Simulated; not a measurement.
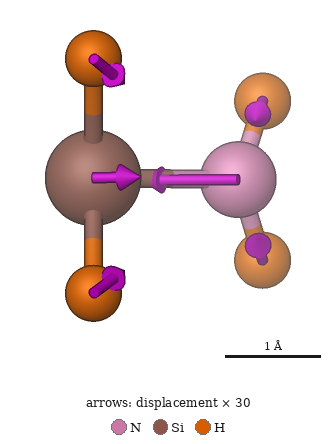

This is a relaxation of SiNH4 (multiplicity 2). The starting structure is drawn; purple arrows show the displacements, 30 times their true length. The two geometries are superimposed by the best rigid fit.

The picture is a ball-and-stick view, seen from a free direction.

The start comes from PBE-D4/def2-SVP.

Method: UKS PBE0-D4/def2-TZVP.

Input
```yaml
crystal:
  periodic: [false, false, false]
  atoms:
    - {symbol: N, position_ang: [-0.089668, -0.877447, -0.000976]}
    - {symbol: Si, position_ang: [0.320685, 0.823080, 0.171867]}
    - {symbol: H, position_ang: [0.580219, -1.493907, -0.471240]}
    - {symbol: H, position_ang: [-0.498409, -1.362942, 0.803490]}
    - {symbol: H, position_ang: [0.659525, 1.327694, -1.215489]}
    - {symbol: H, position_ang: [-0.930151, 1.519622, 0.666248]}
basis:
  gaussian: {orbitals: def2-TZVP}
magnetization: {spin_polarized: true, initial_magnetization: 1}
hamiltonian: {xc: pbe0, dispersion: d4}
relax: {f_tol: 0.005, max_steps: 150}
```

Which element moves most?

Answer. Nitrogen: up to 0.038 Å, against 0.024 Å for hydrogen.

What did the optimiser do to the structure, and how much energy did it gain?

Answer. The atom that moves furthest after the best rigid fit is N1 (0.038 Å). Largest moves by element: N 0.038 Å, H 0.024 Å, Si 0.019 Å. Some distances before and after: N1–Si2 1.758 → 1.725 Å, Si2–H5 1.515 → 1.493 Å, N1–H3 1.025 → 1.008 Å. The energy falls by 0.032 eV in 5 accepted moves (6 points after the start). Largest force component: 0.51 eV/Å at the start, 0.0043 eV/Å at the end. The line search rejected the trial step at point 3 of the run, counted from 0. The run took roughly 17 core-seconds on a shared host.
